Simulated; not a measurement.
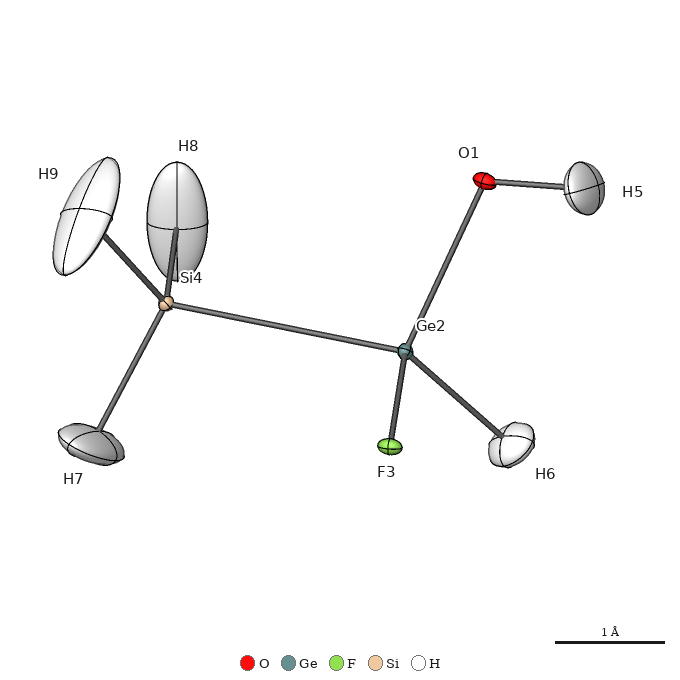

Displacement ellipsoids at the 50 % level, from the internal vibrations of the free molecule (harmonic, no overall translation or rotation; no half-axis is drawn under 0.075 Å). Vibrations computed with RKS PBE0-D4/def2-TZVP. Temperature: 100 K.

Which atom moves most?

Answer. H9, with U_eq = 0.0697 Å².

Does H9 move more along its bond or across it?

Answer. Across it: the root-mean-square amplitude is 0.087 Å along the bond and up to 0.411 Å across, since bending and torsion are softer than stretching.

List U_eq and the three principal root-mean-square amplitudes for each kind of atom.

```
atom  U_eq (Å²)   rms amplitudes (Å)
  O1     0.0032  0.036, 0.051, 0.075
 Ge2    0.00043  0.016, 0.021, 0.024
  F3     0.0029  0.034, 0.047, 0.074
 Si4     0.0011  0.020, 0.038, 0.040
  H5     0.0366  0.090, 0.158, 0.277
  H6     0.0194  0.090, 0.151, 0.165
  H7     0.0678  0.092, 0.180, 0.404
  H8     0.0686  0.092, 0.179, 0.407
  H9     0.0697  0.087, 0.181, 0.411
```

Cost: a run of the PBE0-D4/def2-TZVP vibrational analysis behind this (9 atoms in its input) took 94 s on 4 threads of Arm Neoverse V1. Command: `dft run in.yaml --threads 4 --pin off --events-out ev --progress --plain --max-ram 10444MiB`. The host was shared, and the program was a development build.
